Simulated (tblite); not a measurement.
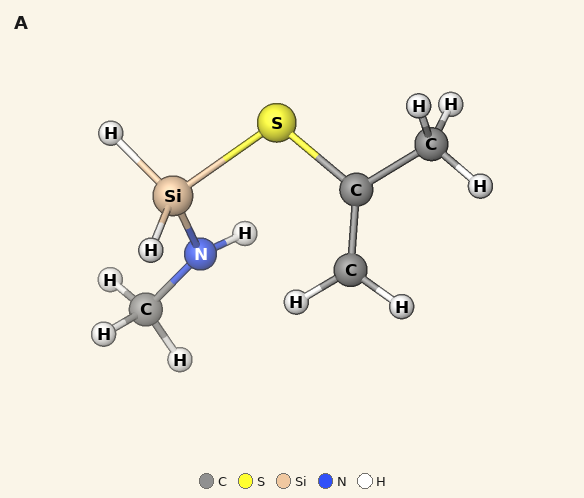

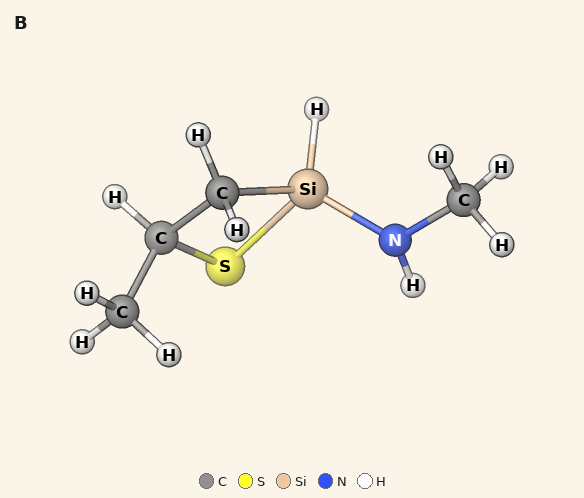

Distant atoms are faded towards the background colour. The computed structure is the end point of a GFN2-xTB optimisation. A GFN2-xTB frequency run at this geometry shows a minimum.

Question: How are A and B related: the same structure turned, mirror images, conformers, diastereomers or constitutional isomers?

Answer: They are constitutional isomers of C4H11NSSi: A is C=C(C)S[SiH2]NC, B is CN[Si@@H]1C[C@H](C)S1

Cost: of two timed runs behind this (GFN2-xTB harmonic vibrations; inputs of 18 atoms), the shorter needed 2.2 s of wall time and the longer 2.3 s, on one thread of Intel Xeon at 2.5 GHz. The hosts were shared with other jobs.
